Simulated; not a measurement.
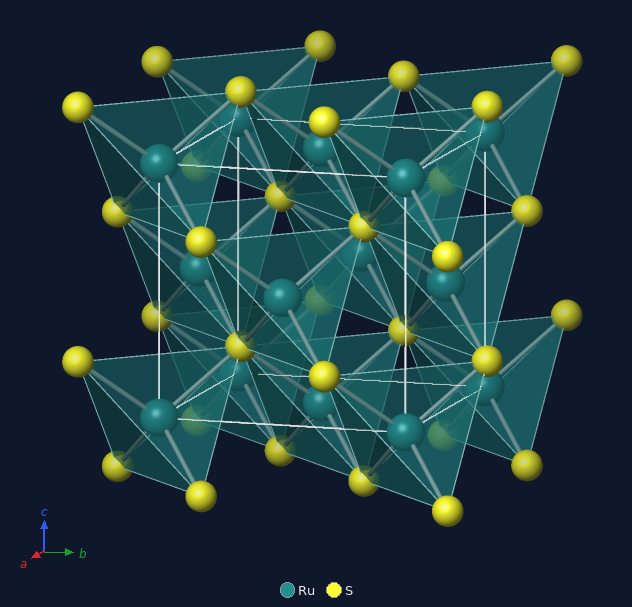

An orthographic polyhedral view of the structure, slightly off an axis. The wireframe shows the conventional unit cell. Some atoms of the next cells are drawn as well.

RuS, zinc blende (sphalerite type), space group F-43m (No. 216), a = 5.201 Å, b = 5.201 Å, c = 5.201 Å, α = 90.00°, β = 90.00°, γ = 90.00°. Origin of the cell: a structure type filled with these elements by a generator (whether the compound takes this form wasn't checked). Earlier steps of the study, as a rule a relaxation of our own, may have changed the cell and positions, so they can lie some per cent off the listed ones. It was run through an electronic-structure code as a DFT input.

This one geometry was computed with an electronic-structure code (DFT, plane waves, PAW) at five levels of theory: LDA, r2SCAN, PBEsol, PBE and PBE with spin-orbit coupling.

Which level gives the highest pressure at this volume, and what does that say about its equilibrium volume?

Answer. Highest: PBE (0.0 GPa) and PBE with spin-orbit coupling (0.1 GPa), which points to the largest equilibrium volume. Lowest, with the smallest volume: LDA (-8.7 GPa). Levels within 0.5 GPa of each other can't be told apart.

How does the band gap change with the level of theory?

Answer. All levels give a metal.

Collect the results in a table.

Answer.
| level | cutoff (eV) | k-mesh of the run's cell | gap (eV) | pressure (GPa) |
| --- | --- | --- | --- | --- |
| LDA | 420 | 10×10×10 | metal | -8.7 |
| r2SCAN | 500 | 10×10×10 | metal | -2.6 |
| PBEsol | 420 | 10×10×10 | metal | -5.7 |
| PBE | 420 | 10×10×10 | metal | 0.0 |
| PBE with spin-orbit coupling | 420 | 10×10×10 | metal | 0.1 |

Gaps are taken on the k-mesh, the band path or extra points of each run.

Wall times with 2 atoms in the input: PBE single point, 1.1 s; LDA single point, 1.3 s; PBEsol single point, 1.4 s; r2SCAN single point, 3.2 s; PBE single point with spin-orbit coupling, 6.7 s. They ran on 2 threads of Arm Neoverse V2. Launch command: `dft run input.yaml --threads 2 --pin off --max-ram 2662MiB --backend cpu --events-out ev --progress --plain --runs-dir out`. This isn't a like-for-like benchmark. The hosts were shared with other jobs. The program was a development build.
